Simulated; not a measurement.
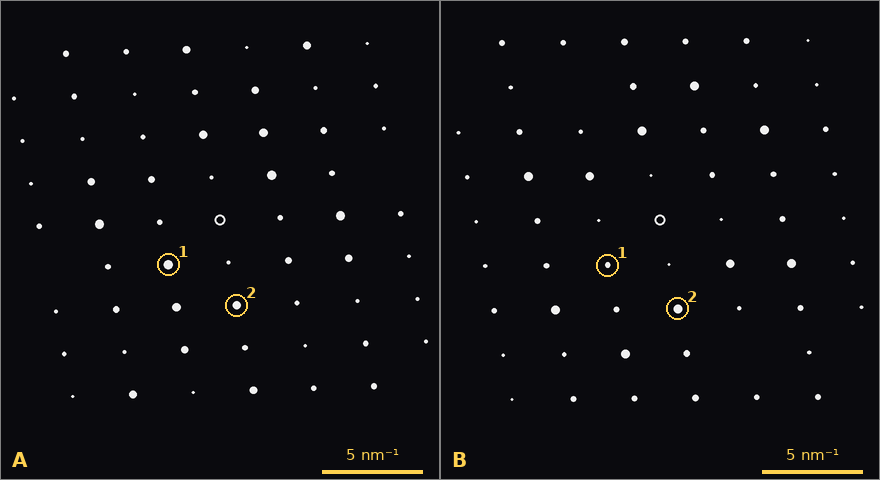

Kinematic electron diffraction patterns (300 kV, B = 0.5 Å², same scale) along [011] of the run's own cell, for the start and the end of one relaxation of Sb2Rh3Au3 with DFT, PAW plane waves, pbesol. k mesh 4×4×4. The start is a generated model structure, and the relaxation ends in the nearest stationary point of its symmetry, not necessarily the ground state. Spot 1 is 0 -1 1 and spot 2 is 2 0 0 in both.

Start structure:

```yaml
crystal:
  lattice:
    - [2.72708, 4.72343, 0.00000]
    - [-2.72708, 4.72343, 0.00000]
    - [-2.72708, 1.57448, 6.12037]
  atoms:
    - { symbol: Rh, position: [0.50000, 0.00000, 0.50000] }
    - { symbol: Rh, position: [0.08130, 0.83740, 0.24390] }
    - { symbol: Rh, position: [0.91870, 0.16260, 0.75610] }
    - { symbol: Au, position: [0.50000, 0.50000, 0.00000] }
    - { symbol: Au, position: [0.00000, 0.50000, 0.00000] }
    - { symbol: Au, position: [0.50000, 0.00000, 0.00000] }
    - { symbol: Sb, position: [0.24710, 0.50580, 0.74130] }
    - { symbol: Sb, position: [0.75290, 0.49420, 0.25870] }
```

**Which pattern belongs to the start structure, and which to the relaxed one?**

A is the start: its cell gives d(1) = 2.899 Å, d(2) = 2.287 Å and an angle of 60.4°. B is the relaxed structure, with d(1) = 2.876 Å (-0.8 %), d(2) = 2.187 Å (-4.4 %) and 60.6°.

**Name reflections whose intensity changes strongly on relaxation.**

2 3 -3 comes into sight; 3 -1 1 goes from 0.33 to 12 % of the strongest spot; 1 1 -1 goes from 10 to 0.44 % of the strongest spot; 2 2 -2 goes from 100 to 13 % of the strongest spot.

**What did the relaxation do to the structure and the energy?**

The volume changed by -7.6 % to 18.22 Å³ an atom; with the mean shift removed, the atoms moved by up to 0.76 Å relative to the cell; the space group stayed R-3m (No. 166); the free energy fell by 1400 meV an atom. Relaxed cell: a = 5.196 Å, b = 5.196 Å, c = 6.917 Å, α = 67.94°, β = 90.00°, γ = 60.00°.

The run behind this (8 atoms in its input) needed 55 s (wall time) on 2 threads of AMD EPYC 9R14 (Zen 4), with a peak memory of 0.68 GiB. Command: `dft run input.yaml --threads 2 --pin off --max-ram 3584MiB --backend cpu --events-out ev --progress --plain --runs-dir out`. The host was shared, and the program was a development build.
